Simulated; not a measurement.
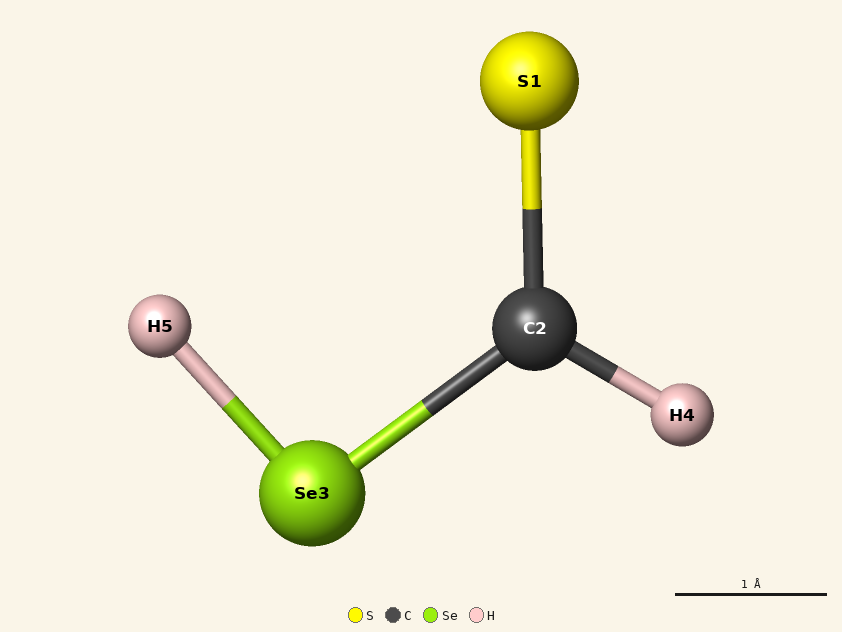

Simulated data, not a measurement (program: the program).

Atoms carry their numbers in the input. Geometry: atoms displaced at random (about 0.03 Å) from a stationary point of GFN2-xTB.

### Describe the coordination of atom 3.

Se3 has 2 neighbours (C2 at 1.86, H5 at 1.50 Å); the arrangement is bent.

### Describe the coordination of atom 2.

C2 has 3 neighbours (S1 at 1.65, Se3 at 1.86, H4 at 1.14 Å); the arrangement is trigonal planar.

The CCSD(T)/def2-TZVPP run behind this (5 atoms in its input) needed 88 s on 4 threads (processor not recorded). The program was a development build.
